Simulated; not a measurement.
**O on Ni(110): change of the work function**

How does O on the hollow site change the work function of Ni(110) as the layer fills?

Main program and level: unnamed code; plane-wave DFT, PBE, built-in PAW.

## Step 1: The structure

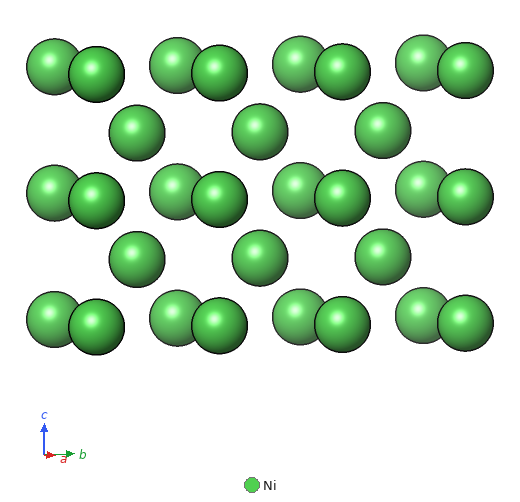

Start, viewed from the side, with the c axis up; nickel green. 1×3×1 cells are drawn. Some periodic images of atoms are drawn too.

The cell holds 5 atoms: 5 Ni. Its edges and angles: a = 3.520 Å, b = 2.489 Å, c = 22.978 Å, α = 90.0°, β = 90.0°, γ = 90.0°. Vacuum lies along c.

## Step 2: The clean slab

The bare slab comes first, as the zero from which every change is counted. The two lowest layers are held at bulk places and the upper ones relax. The dipole correction removes the false field that a one-sided slab makes across the periodic vacuum, so each face gets a flat vacuum level of its own.

input.yaml

```yaml
crystal:
  lattice:
    - [3.52, 0.0, 0.0]
    - [0.0, 2.4890158698, 0.0]
    - [0.0, 0.0, 22.9780317396]
  atoms:
    - { symbol: Ni, position: [0.0, 0.0, 0.3916784563], spin: 0.7 }
    - { symbol: Ni, position: [0.5, 0.5, 0.4458392281], spin: 0.7 }
    - { symbol: Ni, position: [0.0, 0.0, 0.5], spin: 0.7 }
    - { symbol: Ni, position: [0.5, 0.5, 0.5541607719], spin: 0.7 }
    - { symbol: Ni, position: [0.0, 0.0, 0.6083215437], spin: 0.7 }
magnetization:
  spin_polarized: true
kpoints:
  mp_grid: { grid: [9, 12, 1] }
hamiltonian:
  xc: pbe
scf:
  occupations: { method: fermi_dirac, width: 0.1 }
  convergence: { dr2_threshold: 1.0e-08 }
efield:
  axis: 3
  dipole_correction: true
  ramp_position: 0.97
  ramp_width: 0.06
relax:
  f_tol: 0.02
  max_steps: 60
  constraints: [{ sites: [0, 1] }]
output:
  write_potential: true
  write_density: true
  volumetric_format: npy
```

Run with:

```console
$ dft run input.yaml --threads 4 --pin off --max-ram 12288MiB --backend cpu --events-out ev --progress --plain --runs-dir out
```

Numbers of over 12 decimals in the logs are rounded to 6 here.

Output:

```text
Engine: dft, aarch64-unknown-linux-gnu
Pseudopotentials: kind: paw
Pseudopotential: Ni, paw, valence charge 18, recommended cutoff 420 eV (normal), Ni.paw
Functional definition: PBE
  parameter kappa = 0.804
  parameter beta = 0.066725
  exchange = pbe_x(kappa = kappa, mu = beta*pi^2/3)
  correlation = pbe_c(beta = beta)
Crystal: 5 atoms, lattice volume = 201.318 Å³
Basis set: ecut = 420 eV, 3931 PW (Γ), exchange–correlation on 48×36×320 points (8 copies of the dense FFT grid, shifted against one another)
Bands: 57, of which v1, the nominal top of the filled ones, is band 45 counted from 1 (44 counted from 0)
Symmetry: 4 space group operations
k-points: 35 of 108
Non-local potential: Ni, projectors of the file, l = 0: 3, l = 1: 2, l = 2: 3, l = 3: 1
PAW form: soft (Blöchl's): semilocal exchange-correlation on the pseudo side does not see the compensation charge
PAW one-centre angular grid: Ni, 590 points (default); XC on 64 Gauss nodes
Initial density: superposition of atomic densities (neutral atoms: chi_scale 0, normalization atom)
Starting moments: Σ|m| = 3.5 μB on 5 of 5 sites
Initial wavefunctions: pseudopotential atomic-orbital guess
Functional: x = pbe(κ = 0.804, μ = 0.219515), c = pbe(β = 0.066725)
SCF iter   1: F=—  HF=-29191.343229 eV  |F-HF|=—  |Δ(HF+E_count)|=         —  Δρ=2.20e-2 (↑1.67e-2 ↓2.20e-2)  dr2=5.31e0  dr2_m=3.78e-1  M=3.819 μB ∫|m|=3.978 μB  β_m=1.00  ethr=3.10e-3  p=0.000 e·Å  D=5.36e-14 V/Å  ΔV_dip=-0.00 eV  dr2_dipole=2.12e-8  V_vac-E_F(+/−)=7.07/7.07 eV  ⟨swp⟩=11.1  Hψ=20992  notcnv=0  defer=76
Mixer restart at iter 1: flushing history
efield: sawtooth ramp at fractional position 0.9700 (set: `efield.ramp_position`, or a place that a band, a saddle search or an elastic batch's reference lends), width 0.0600; the density the first Hamiltonian is built on has a dipole p = 0.000 e·Å; the dipole correction subtracts the counter field D = 5.36e-14 V/Å, which shifts the + side's vacuum level by -0.00 eV against the − side's; the planar-averaged density in the ramp window peaks in size at 1.0e-5 e/Å³
preconditioner: auto → LDOS  [metal: Δε(μ)=0.009 eV  Ē_g=7.105 eV  σ=0.100 eV  W_gap=0.02  n_scr=38 (ndim 8)  ℏωp=18.5 eV  f_vac=0.647  D(μ)=10.96/eV (n_scr^D=98)]
spin=Collinear: LDOS preconditioning applied to the charge; magnetization (m = ρ↑ − ρ↓) channel mixes plain (no charge-response kernel on spin).
SCF iter   2: F=—  HF=-29192.104202 eV  |F-HF|=—  |Δ(HF+E_count)|=   7.61e-1  Δρ=1.32e-2 (↑1.32e-2 ↓9.92e-3)  dr2=1.36e0  dr2_m=1.26e-2  M=3.828 μB ∫|m|=4.138 μB  β_m=0.35  ethr=3.10e-3  p=-0.000 e·Å  D=-1.56e-5 V/Å  ΔV_dip=0.00 eV  dr2_dipole=4.18e-8  V_vac-E_F(+/−)=6.04/6.04 eV  ⟨swp⟩=3.0  Hψ=6926  notcnv=0  defer=167
density mixer auto → msr1: a metal under ldos (density of states about μ 3.90 of a free-electron gas's, 38 screened modes)
SCF iter   3: F=—  HF=-29194.276114 eV  |F-HF|=—  |Δ(HF+E_count)|=    2.17e0  Δρ=4.25e-3 (↑3.61e-3 ↓4.25e-3)  dr2=1.64e-1  dr2_m=2.88e-3  M=3.853 μB ∫|m|=4.220 μB  β_m=0.43  ethr=1.51e-3  p=-0.000 e·Å  D=-2.76e-5 V/Å  ΔV_dip=0.00 eV  dr2_dipole=6.47e-8  V_vac-E_F(+/−)=5.34/5.34 eV  ⟨swp⟩=3.3  Hψ=6600  notcnv=0  defer=174
SCF iter   4: F=—  HF=-29195.630513 eV  |F-HF|=—  |Δ(HF+E_count)|=         —  Δρ=5.58e-3 (↑4.17e-3 ↓5.58e-3)  dr2=1.22e-1  dr2_m=4.11e-3  M=3.828 μB ∫|m|=4.258 μB  β_m=0.43  ethr=1.83e-4  p=-0.000 e·Å  D=-1.95e-5 V/Å  ΔV_dip=0.00 eV  dr2_dipole=1.48e-8  V_vac-E_F(+/−)=4.87/4.87 eV  ⟨swp⟩=2.8  Hψ=6835  notcnv=0  defer=168
SCF iter   5: F=—  HF=-29196.012952 eV  |F-HF|=—  |Δ(HF+E_count)|=   3.82e-1  Δρ=4.20e-3 (↑1.29e-3 ↓4.20e-3)  dr2=3.85e-2  dr2_m=6.49e-3  M=3.724 μB ∫|m|=4.167 μB  β_m=0.72  ethr=1.36e-4  p=-0.000 e·Å  D=-2.05e-5 V/Å  ΔV_dip=0.00 eV  dr2_dipole=1.59e-8  V_vac-E_F(+/−)=4.74/4.74 eV  ⟨swp⟩=2.1  Hψ=6403  notcnv=0  defer=165
SCF iter   6: F=—  HF=-29196.161058 eV  |F-HF|=—  |Δ(HF+E_count)|=   1.48e-1  Δρ=3.81e-3 (↑1.38e-3 ↓3.81e-3)  dr2=3.09e-2  dr2_m=3.86e-3  M=3.598 μB ∫|m|=4.049 μB  β_m=0.86  ethr=4.28e-5  p=-0.000 e·Å  D=-1.07e-5 V/Å  ΔV_dip=0.00 eV  dr2_dipole=1.99e-9  V_vac-E_F(+/−)=4.62/4.62 eV  ⟨swp⟩=2.3  Hψ=6477  notcnv=0  defer=161
SCF iter   7: F=—  HF=-29196.163320 eV  |F-HF|=—  |Δ(HF+E_count)|=   2.26e-3  Δρ=1.25e-3 (↑8.63e-4 ↓1.25e-3)  dr2=4.92e-3  dr2_m=2.80e-4  M=3.586 μB ∫|m|=4.034 μB  β_m=0.70  ethr=3.43e-5  p=-0.000 e·Å  D=-9.01e-6 V/Å  ΔV_dip=0.00 eV  dr2_dipole=8.81e-9  V_vac-E_F(+/−)=4.56/4.56 eV  ⟨swp⟩=2.1  Hψ=6671  notcnv=0  defer=171
SCF iter   8: F=—  HF=-29196.162154 eV  |F-HF|=—  |Δ(HF+E_count)|=   1.17e-3  Δρ=4.35e-4 (↑1.16e-4 ↓4.35e-4)  dr2=4.38e-4  dr2_m=1.22e-4  M=3.583 μB ∫|m|=4.032 μB  β_m=0.83  ethr=5.47e-6  p=-0.000 e·Å  D=-1.08e-6 V/Å  ΔV_dip=0.00 eV  dr2_dipole=3.62e-11  V_vac-E_F(+/−)=4.56/4.56 eV  ⟨swp⟩=2.0  Hψ=6240  notcnv=0  defer=177
SCF iter   9: F=—  HF=-29196.162151 eV  |F-HF|=—  |Δ(HF+E_count)|=   2.90e-6  Δρ=1.38e-4 (↑1.38e-4 ↓1.21e-4)  dr2=2.86e-5  dr2_m=1.86e-5  M=3.581 μB ∫|m|=4.031 μB  β_m=0.91  ethr=4.87e-7  p=-0.000 e·Å  D=-3.60e-6 V/Å  ΔV_dip=0.00 eV  dr2_dipole=1.01e-10  V_vac-E_F(+/−)=4.53/4.53 eV  ⟨swp⟩=2.7  Hψ=6468  notcnv=0  defer=178
SCF iter  10: F=—  HF=-29196.162167 eV  |F-HF|=—  |Δ(HF+E_count)|=   1.58e-5  Δρ=1.42e-4 (↑7.88e-5 ↓1.42e-4)  dr2=5.94e-5  dr2_m=3.60e-6  M=3.580 μB ∫|m|=4.031 μB  β_m=0.91  ethr=3.18e-8  p=0.000 e·Å  D=6.03e-6 V/Å  ΔV_dip=-0.00 eV  dr2_dipole=5.91e-9  V_vac-E_F(+/−)=4.53/4.53 eV  ⟨swp⟩=2.5  Hψ=7734  notcnv=0  defer=179
SCF iter  11: F=—  HF=-29196.162159 eV  |F-HF|=—  |Δ(HF+E_count)|=   8.09e-6  Δρ=2.65e-5 (↑2.44e-5 ↓2.65e-5)  dr2=2.42e-6  dr2_m=4.04e-7  M=3.580 μB ∫|m|=4.031 μB  β_m=0.85  ethr=3.18e-8  p=-0.000 e·Å  D=-5.31e-6 V/Å  ΔV_dip=0.00 eV  dr2_dipole=2.07e-10  V_vac-E_F(+/−)=4.53/4.53 eV  ⟨swp⟩=2.1  Hψ=6113  notcnv=0  defer=179
SCF iter  12: F=—  HF=-29196.162160 eV  |F-HF|=—  |Δ(HF+E_count)|=   5.72e-7  Δρ=1.98e-5 (↑1.28e-5 ↓1.98e-5)  dr2=1.11e-6  dr2_m=9.09e-8  M=3.580 μB ∫|m|=4.031 μB  β_m=0.66  ethr=2.68e-9  p=0.000 e·Å  D=8.21e-6 V/Å  ΔV_dip=-0.00 eV  dr2_dipole=2.91e-9  V_vac-E_F(+/−)=4.53/4.53 eV  ⟨swp⟩=3.2  Hψ=8640  notcnv=0  defer=178
SCF iter  13: F=—  HF=-29196.162159 eV  |F-HF|=—  |Δ(HF+E_count)|=   1.84e-7  Δρ=6.85e-6 (↑3.61e-6 ↓6.85e-6)  dr2=1.15e-7  dr2_m=2.27e-8  M=3.580 μB ∫|m|=4.031 μB  β_m=0.69  ethr=1.24e-9  p=-0.000 e·Å  D=-1.73e-6 V/Å  ΔV_dip=0.00 eV  dr2_dipole=7.16e-9  V_vac-E_F(+/−)=4.53/4.53 eV  ⟨swp⟩=2.0  Hψ=5678  notcnv=0  defer=178
[...]
spin=Collinear: LDOS preconditioning applied to the charge; magnetization (m = ρ↑ − ρ↓) channel mixes plain (no charge-response kernel on spin).
SCF iter   2: F=—  HF=-29196.212247 eV  |F-HF|=—  |Δ(HF+E_count)|=   8.91e-7  Δρ=1.13e-4 (↑1.13e-4 ↓1.10e-4)  dr2=1.21e-4  dr2_m=7.33e-7  M=3.555 μB ∫|m|=3.999 μB  β_m=0.33  ethr=5.24e-7  p=-0.003 e·Å  D=-3.11e-3 V/Å  ΔV_dip=0.07 eV  dr2_dipole=3.46e-5  V_vac-E_F(+/−)=4.57/4.50 eV  ⟨swp⟩=2.1  Hψ=5903  notcnv=0  defer=187
density mixer auto → msr1: a metal under ldos (density of states about μ 3.49 of a free-electron gas's, 38 screened modes)
SCF iter   3: F=—  HF=-29196.212243 eV  |F-HF|=—  |Δ(HF+E_count)|=   4.09e-6  Δρ=9.97e-5 (↑9.97e-5 ↓5.88e-5)  dr2=2.15e-5  dr2_m=4.89e-6  M=3.555 μB ∫|m|=3.999 μB  β_m=0.41  ethr=1.34e-7  p=-0.004 e·Å  D=-3.22e-3 V/Å  ΔV_dip=0.07 eV  dr2_dipole=3.83e-6  V_vac-E_F(+/−)=4.57/4.49 eV  ⟨swp⟩=1.8  Hψ=4587  notcnv=0  defer=187
SCF iter   4: F=—  HF=-29196.212249 eV  |F-HF|=—  |Δ(HF+E_count)|=   6.22e-6  Δρ=5.63e-5 (↑5.63e-5 ↓4.12e-5)  dr2=1.02e-5  dr2_m=2.92e-6  M=3.555 μB ∫|m|=3.999 μB  β_m=0.51  ethr=2.39e-8  p=-0.004 e·Å  D=-3.22e-3 V/Å  ΔV_dip=0.07 eV  dr2_dipole=1.89e-6  V_vac-E_F(+/−)=4.57/4.49 eV  ⟨swp⟩=2.0  Hψ=5485  notcnv=0  defer=187
SCF iter   5: F=—  HF=-29196.212254 eV  |F-HF|=—  |Δ(HF+E_count)|=   4.51e-6  Δρ=2.95e-5 (↑2.31e-5 ↓2.95e-5)  dr2=3.27e-7  dr2_m=1.16e-6  M=3.555 μB ∫|m|=4.000 μB  β_m=0.75  ethr=1.13e-8  p=-0.004 e·Å  D=-3.21e-3 V/Å  ΔV_dip=0.07 eV  dr2_dipole=3.88e-9  V_vac-E_F(+/−)=4.57/4.49 eV  ⟨swp⟩=2.5  Hψ=6450  notcnv=0  defer=187
SCF iter   6: F=—  HF=-29196.212255 eV  |F-HF|=—  |Δ(HF+E_count)|=   1.53e-6  Δρ=1.60e-5 (↑1.60e-5 ↓1.35e-5)  dr2=6.84e-7  dr2_m=1.78e-7  M=3.556 μB ∫|m|=4.000 μB  β_m=0.83  ethr=3.64e-10  p=-0.004 e·Å  D=-3.22e-3 V/Å  ΔV_dip=0.07 eV  dr2_dipole=5.67e-8  V_vac-E_F(+/−)=4.57/4.49 eV  ⟨swp⟩=2.8  Hψ=8101  notcnv=0  defer=186
SCF iter   7: F=—  HF=-29196.212256 eV  |F-HF|=—  |Δ(HF+E_count)|=   3.92e-7  Δρ=1.68e-5 (↑1.68e-5 ↓1.42e-5)  dr2=1.44e-6  dr2_m=1.42e-8  M=3.556 μB ∫|m|=4.000 μB  β_m=0.60  ethr=3.64e-10  p=-0.004 e·Å  D=-3.20e-3 V/Å  ΔV_dip=0.07 eV  dr2_dipole=1.20e-7  V_vac-E_F(+/−)=4.57/4.49 eV  ⟨swp⟩=3.0  Hψ=7932  notcnv=0  defer=186
SCF iter   8: F=—  HF=-29196.212255 eV  |F-HF|=—  |Δ(HF+E_count)|=   4.02e-7  Δρ=3.08e-6 (↑1.65e-6 ↓3.08e-6)  dr2=4.89e-9  dr2_m=8.77e-9  M=3.556 μB ∫|m|=4.000 μB  β_m=0.80  ethr=3.64e-10  p=-0.004 e·Å  D=-3.21e-3 V/Å  ΔV_dip=0.07 eV  dr2_dipole=3.04e-11  V_vac-E_F(+/−)=4.57/4.49 eV  ⟨swp⟩=2.2  Hψ=7237  notcnv=0  defer=186
SCF iter   9: F=—  HF=-29196.212255 eV  |F-HF|=—  |Δ(HF+E_count)|=   5.87e-8  Δρ=1.52e-6 (↑1.14e-6 ↓1.52e-6)  dr2=1.20e-8  dr2_m=3.48e-10  M=3.556 μB ∫|m|=4.000 μB  β_m=0.67  ethr=5.43e-12  p=-0.004 e·Å  D=-3.21e-3 V/Å  ΔV_dip=0.07 eV  dr2_dipole=5.67e-10  V_vac-E_F(+/−)=4.57/4.49 eV  ⟨swp⟩=3.0  Hψ=8968  notcnv=0  defer=186
SCF iter  10: F=—  HF=-29196.212255 eV  |F-HF|=—  |Δ(HF+E_count)|=  7.06e-10  Δρ=9.62e-7 (↑7.63e-7 ↓9.62e-7)  dr2=3.57e-9  dr2_m=1.09e-10  M=3.556 μB ∫|m|=4.000 μB  β_m=0.55  ethr=5.43e-12  p=-0.004 e·Å  D=-3.21e-3 V/Å  ΔV_dip=0.07 eV  dr2_dipole=1.50e-10  V_vac-E_F(+/−)=4.57/4.49 eV  ⟨swp⟩=2.1  Hψ=7028  notcnv=0  defer=186
SCF iter  11: F=—  HF=-29196.212255 eV  |F-HF|=—  |Δ(HF+E_count)|=   2.08e-9  Δρ=1.72e-6 (↑1.87e-7 ↓1.72e-6)  dr2=1.10e-8  dr2_m=1.13e-9  M=3.556 μB ∫|m|=4.000 μB  β_m=0.59  ethr=3.96e-12  p=-0.004 e·Å  D=-3.21e-3 V/Å  ΔV_dip=0.07 eV  dr2_dipole=9.45e-10  V_vac-E_F(+/−)=4.57/4.49 eV  ⟨swp⟩=2.0  Hψ=5645  notcnv=0  defer=186
SCF iter  12: F=-29196.212255 eV  HF=-29196.212255 eV  |F-HF|=2.59e-9  |Δ(HF+E_count)|=  3.64e-11  Δρ=9.71e-7 (↑5.98e-8 ↓9.71e-7)  dr2=2.99e-9  dr2_m=4.13e-10  M=3.556 μB ∫|m|=4.000 μB  ethr=3.96e-12  p=-0.004 e·Å  D=-3.21e-3 V/Å  ΔV_dip=0.07 eV  dr2_dipole=1.81e-10  V_vac-E_F(+/−)=4.57/4.49 eV  ⟨swp⟩=6.0  Hψ=21435  notcnv=0
SCF 4 converged in 12 iterations: F = -29196.212255 eV  dr2 = 2.99e-9
relax step   4: F+E_penalty+E_count = -29196.21225549 eV  Δ(F+E_penalty+E_count) = -1.899e-4 eV  max|allowed force component| = 4.617e-3 eV/Å  Δτ_max = 0.0044 Å  (12 SCF iters, accepted)
NSCF: frozen V_eff on 35 k-points
the band table was solved once a step of the walk had ended and its energy, with any forces and stress, was formed, with the checks that follow a solve (21363 applications of the Hamiltonian). They found nothing against the state; the energy, forces and stress were not computed again (output.eigenvalues in the input reference)
WARN: The output density's exchange-correlation potential varies sharply where the density is thin. Do not read a vacuum level from v_tot or v_xc, or from such a field of the output density. On a cell that repeats whose density bears no net charge and no dipole along the vacuum's axis use v_es (v_loc + v_h of the components); under efield.dipole_correction with no amplitude use v_es + v_field, which holds any externa [...]
SCF converged after 12 iterations
Magnetization: 3.5558 μB (46.7779 up, 43.2221 down)
Absolute magnetization: 4.0037 μB (∫|ρ↑−ρ↓|, with the PAW one-centre terms)
Spin contamination: 0.0487 ħ² per cell (⟨S²⟩ above its minimum at these occupations)
Per-site moments (μB) at R_I (Å): [(0.800919, 1.013387), (0.692782, 1.020119), (0.723428, 0.991969), (0.686288, 0.996901), (0.801323, 0.991969)]
Free energy (F): -29196.212255 eV
Harris-Foulkes:  -29196.212255 eV  (|F-HF|=2.59e-9)
Internal energy: -29195.909131 eV  (E = F + TS)
E sigma→0 (E₀):  -29196.060693 eV
Entropy (-TS):   -0.303125 eV (-60.625 meV/atom)
Fermi energy:    1.659019 eV
Dipole field:    D = -0.003232 V/Å  (p = -0.003596 e·Å, saw-weighted, corrected)
Work function:   Φ+ = 4.5658 eV   Φ− = 4.4916 eV
Levels:          The Fermi level and band energies are counted from a zero that moves with the ramp; work functions are not
--- Per-component energies (eV) ---
  E_band       = -2889.879871
  E_kinetic    = 1407.105043
  E_local      = -191035.573345  (includes V_loc(G=0)·N_el)
  E_nonlocal   = 3189.240097
  E_hartree    = 93365.607598
  E_xc         = -418.689267
  E_vxc        = -539.404272  (∫ρ·V_xc dr)
  E_paw        = -8157.582555  (= ΣΔE_a)
  E_vpaw       = -2642.452358  (= ΣTr[D̂ρ^β])
  E_aug_tail   = 0.002634  (compensation charges beyond the density's cutoff)
  E_efield     = 0.000006  (sawtooth field / dipole correction)
  E_vefield    = -0.006604  (∫n·V_field dr)
  E_ewald      = 72453.980658
  E_smearing   = -0.303125  (= −TS)
  E_closure    = 0.000000  (closes the sum)
  Σ components = -29196.212255   (vs F -29196.212255, Δ=0.00e0)
--- Forces (eV/Å), atoms counted from 1 ---
  atom   1  Ni     0.00000000     0.00000000     0.59855902
  atom   2  Ni     0.00000000     0.00000000    -0.59296374
  atom   3  Ni     0.00000000     0.00000000    -0.00461656
  atom   4  Ni     0.00000000     0.00000000    -0.00148598
  atom   5  Ni     0.00000000     0.00000000     0.00051423
  max |Σ_I F_I| component: 6.96e-6 eV/Å
--- Band table (eV; the first three rows and the last of 70) ---
  k-point 0 ↑: bands = [... 41 lower, 0.4571, 0.6708, 0.8069, 0.9434, 1.0063, 1.0252, 1.1549, 2.8797, ... 8 higher]
  k-point 1 ↑: bands = [... 41 lower, 0.5673, 0.6525, 0.6955, 0.9544, 1.0137, 1.0731, 1.1295, 3.0394, ... 8 higher]
  k-point 2 ↑: bands = [... 41 lower, 0.5959, 0.6536, 0.6550, 0.8893, 0.9290, 1.1505, 1.3933, 3.5056, ... 8 higher]
  k-point 34 ↓: bands = [... 41 lower, 1.8583, 1.8932, 1.9051, 2.0737, 2.7537, 3.0973, 5.3477, 5.8371, ... 8 higher]
--- Relaxed structure (4 steps of the walk, 4 accepted, 0 SCFs on fresh bases) ---
  F+E_penalty+E_count = -29196.21225549 eV   max|allowed force component| = 4.617e-3 eV/Å
  atoms:
    - { symbol: Ni, position: [0.0, 0.0, 0.3916784563] }
    - { symbol: Ni, position: [0.5, 0.5, 0.4458392281] }
    - { symbol: Ni, position: [0.0, 0.0, 0.498593] }
    - { symbol: Ni, position: [0.5, 0.5, 0.555691] }
    - { symbol: Ni, position: [0.0, 0.0, 0.603249] }
```

Wall time 2 min (4 threads of Arm Neoverse V1, shared host); peak memory 0.9 GiB.

The steps of the relaxation:

| step | energy less that of the first step (eV) | largest force component (eV/Å) |
| --- | --- | --- |
| 1 | 0.0000 | 0.6635 |
| 2 | -0.0286 | 0.4257 |
| 3 | -0.0499 | 0.0543 |
| 4 | -0.0501 | 0.0046 |

Forces are held to the 4 operations that the run works with; a distortion that breaks them can't arise in this run.

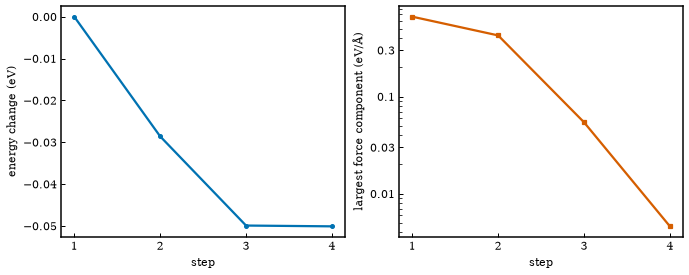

Energy and largest force along the relaxation.

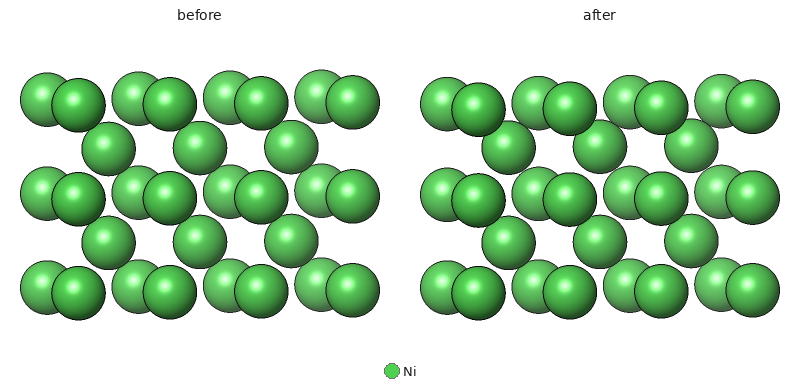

The structure before and after the relaxation, drawn at the same scale.

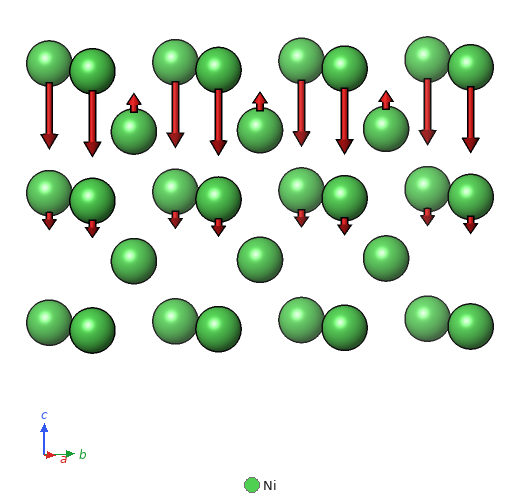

Displacements in the relaxation, exaggerated; the longest in the cell stands for 0.12 Å. 1×3×1 cells are drawn. Some periodic images of atoms are drawn too.

The atoms that moved most (Å):

```csv
atom,dx,dy,dz,length
Ni5,0.000,0.000,-0.117,0.117
Ni4,0.000,0.000,0.035,0.035
Ni3,0.000,0.000,-0.032,0.032
```

The relaxed structure:

```xyz
5
Lattice="3.5200 0.0000 0.0000 0.0000 2.4890 0.0000 0.0000 0.0000 22.9780" Properties=species:S:1:pos:R:3
Ni    0.0000    0.0000    9.0000
Ni    1.7600    1.2445   10.2445
Ni    0.0000    0.0000   11.4567
Ni    1.7600    1.2445   12.7687
Ni    0.0000    0.0000   13.8615
```

This step gave:

```
energy at zero smearing        : -29196.0607 eV
total moment                   : 3.556 μB
site moments                   : 0.8009, 0.6928, 0.7234, 0.6863, 0.8013 μB
work function, upper face      : 4.566 eV
work function, lower face      : 4.492 eV
dipole along the normal        : -0.003596 e·Å
step between the vacuum levels : 0.07426 eV
```

Running mean over 1.245 Å of the planar mean; the ramp of the sawtooth is left out. Table of electron's electrostatic potential energy less the Fermi level by z:

| z (Å) | electron's electrostatic potential energy less the Fermi level (eV) |
| --- | --- |
| 4 | 4.49 |
| 6 | 4.47 |
| 8 | 0.850 |
| 10 | -10.3 |
| 12 | -9.70 |
| 14 | -8.77 |
| 16 | 4.39 |
| 18 | 4.56 |

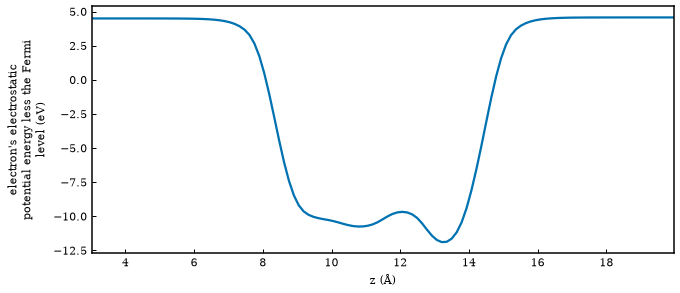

Electron's electrostatic potential energy less the Fermi level against z.

[end of part 1 of 7]

[Logs are printed without paths, hosts, clocks, repeated set-up lines and the standing remarks that a program may print on its own settings, such as how far it seeks lower states.]

[Hosts, paths, dates, database ids (printed as entryN), source tags and the programs' standing remarks are cut or masked in the printed files.]

[Maps of the electrostatic potential energy from the program leave out the sawtooth potential of an applied field or a dipole correction, so their vacuum need not be flat; planar profiles and work functions include it.]
